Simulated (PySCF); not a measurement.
C₄H₈AlBF₂

Input file:

```
{"job": {"kind": "uv", "xc": "PBE0", "basis": "def2-SVPD", "nstates": 8, "ntriplets": 3}, "charge": 0, "multiplicity": 1}
F     -0.167887     0.543221     1.926196
B     -1.217305     0.160258     1.159966
F     -2.257264    -0.217670     1.857842
C     -0.968341     0.197428    -0.378343
C     -0.122830    -1.061266    -0.763938
C      1.197731    -1.135099     0.037998
Al     1.411321     0.812412     0.528426
C     -0.087749     1.453832    -0.661896
H     -1.877750     0.185573    -0.988063
H      0.104845    -0.964442    -1.826995
H     -0.731513    -1.960341    -0.634037
H      1.046381    -1.776687     0.920006
H      1.943313    -1.661720    -0.565915
H      2.300946     1.561718     1.521088
H      0.072147     1.516286    -1.745392
H     -0.653644     2.355443    -0.398354
```

Launched as:

```sh
OMP_NUM_THREADS=1 python probes_run.py task.json out
```

Geometry: GFN2-xTB.

Method: PBE0/def2-SVPD, SCF density, gas phase (PySCF).

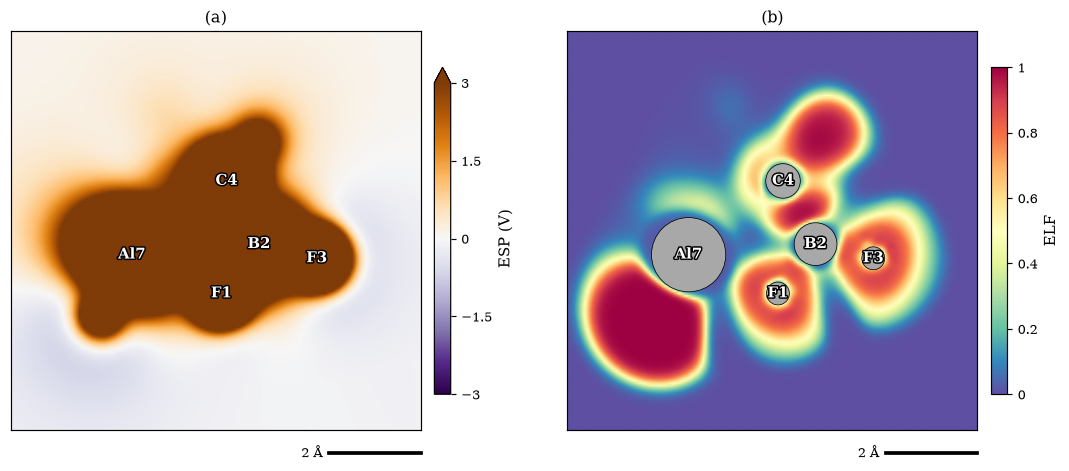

Figure 1. (a) molecular electrostatic potential; (b) ELF on the plane of atoms B2, F1 and Al7. Grey discs cover the atomic cores in the ELF map.

### Read the bonding off the picture.

- The section cuts through F, B, C and Al sites.
- B–F (1.31 Å): the ELF peaks at about 0.85 between the atoms (a polar covalent bond).
- C–B (1.56 Å): the ELF peaks at about 1 between the atoms, as expected for localised, covalent bonding.
- Al–F (2.13 Å): the ELF is about 0.20 at the midpoint.
- B–F (1.35 Å): the ELF peaks at about 0.85 between the atoms (a shared but strongly polarised pair).
- The ELF also peaks beside F1 and F3, away from the bonds: lone-pair regions.
- In this plane, outside the dense part of the molecule, the potential is most negative (−0.6 V) near H14, which lies off the plane.

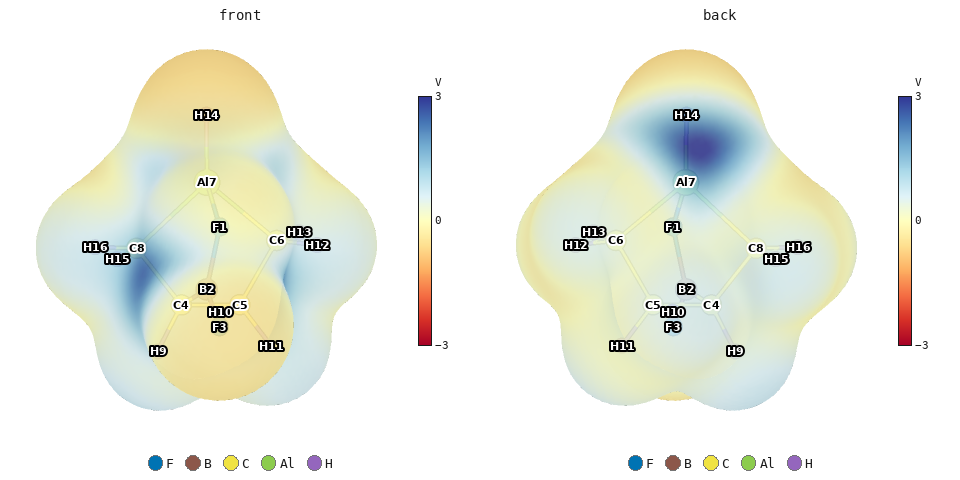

Figure 2. The molecular electrostatic potential painted on the density surface at 0.002 e/bohr³, seen from the front and from behind; red is negative and blue positive.

### Describe the electrostatic potential map.

The most negative region (about −0.6 V) lies over H14, the most positive (about +2.6 V) over Al7.

### How polar is the molecule by this calculation?

Its dipole moment is 1.20 D.

Cost: the TDDFT PBE0/def2-SVPD run behind this (16 atoms in its input) took 87 s of wall time on one thread of Arm Neoverse N1, with a peak memory of 1 GiB. The host was shared with other jobs, which can slow a run.
